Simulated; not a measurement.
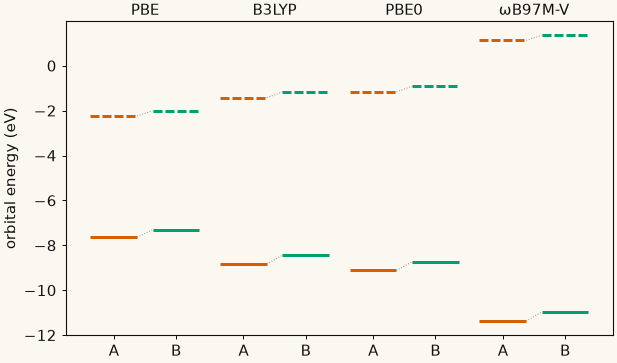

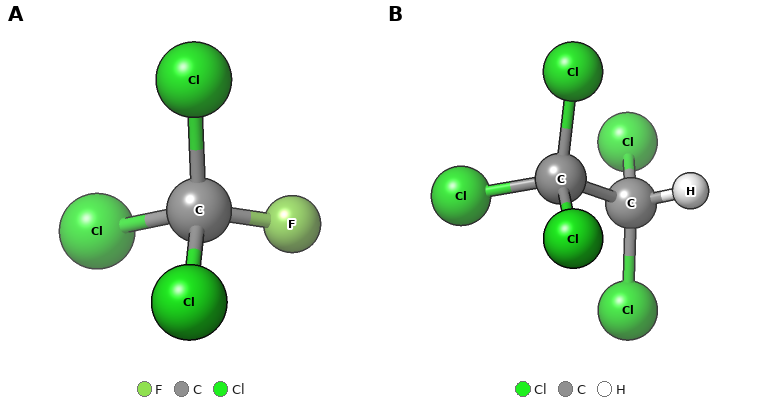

One change: A, CCl₃F (SMILES FC(Cl)(Cl)Cl), becomes B, C₂HCl₅ (SMILES ClC(Cl)C(Cl)(Cl)Cl). F on C is replaced by CHCl₂ (bound through C). HOMO (solid) and LUMO (dashed) computed in def2-TZVPP at PBE0-D4/def2-TZVP geometries, both minima by their frequencies, gas phase. Empty levels above zero depend strongly on the basis.

What does the change do to HOMO and LUMO?

Answer. PBE: the HOMO rises by 0.34 eV, the LUMO rises by 0.22 eV, and the separation goes from 5.41 to 5.29 eV. B3LYP: the HOMO rises by 0.39 eV, the LUMO rises by 0.25 eV, and the separation goes from 7.40 to 7.27 eV. PBE0: the HOMO rises by 0.38 eV, the LUMO rises by 0.24 eV, and the separation goes from 7.96 to 7.81 eV. ωB97M-V: the HOMO rises by 0.42 eV, the LUMO rises by 0.22 eV, and the separation goes from 12.51 to 12.32 eV.

Do the functionals agree on the effect?

Answer. They agree on the direction for both levels; the HOMO shift lies between 0.34 and 0.42 eV and the LUMO shift between 0.22 and 0.25 eV, while the separations themselves differ by up to 7.1 eV between functionals.
